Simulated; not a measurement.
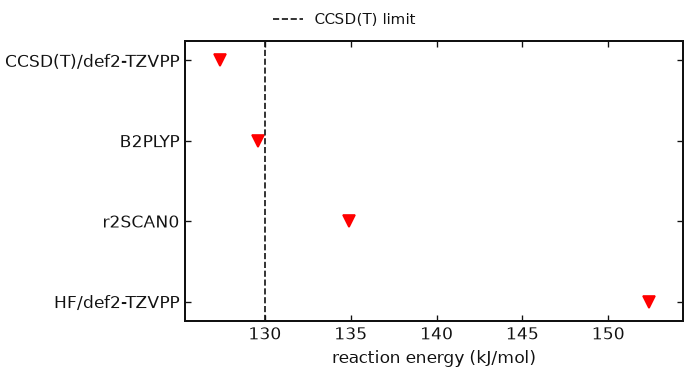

Electronic reaction energy of CdNH₃S ([NH2][Cd][SH]) + HfH₂SOF₂ ([OH][Hf]([F])([F])[SH]) → CdNH₃O ([NH2][Cd][OH]) + HfH₂S₂F₂ ([F][Hf]([F])([SH])[SH]) (SMILES in brackets) at several levels (functionals in def2-TZVPP unless a basis is named), isolated molecules at PBE0-D4 triple-zeta geometries, minima by their frequencies, no zero-point or thermal terms. The line is frozen-core CCSD(T) at the basis limit (MP2 extrapolated from triple and quadruple zeta, plus CCSD(T) less MP2 in a smaller set). B2PLYP holds a correlation term that converges slowly with the basis, so part of the distance to the limit is basis error. No dispersion term is added to B2PLYP. The distance of CCSD(T)/def2-TZVPP to the limit includes basis error. Core potentials past Kr.

What range do the values span, the line included?

From 127.4 kJ/mol (CCSD(T)/def2-TZVPP) to 152.4 kJ/mol (HF/def2-TZVPP).

Give the values.

```csv
level,kJ/mol,less CCSD(T) limit
CCSD(T)/def2-TZVPP,127.4,−2.6
B2PLYP,129.6,−0.4
r2SCAN0,134.9,4.9
HF/def2-TZVPP,152.4,22.4
CCSD(T) limit,130.0,0.0
```

Known limits of this run: outer-core shells are correlated without core-valence functions, which makes the correlated values less sure; spin-orbit coupling is left out, and with Hf it can shift these values.
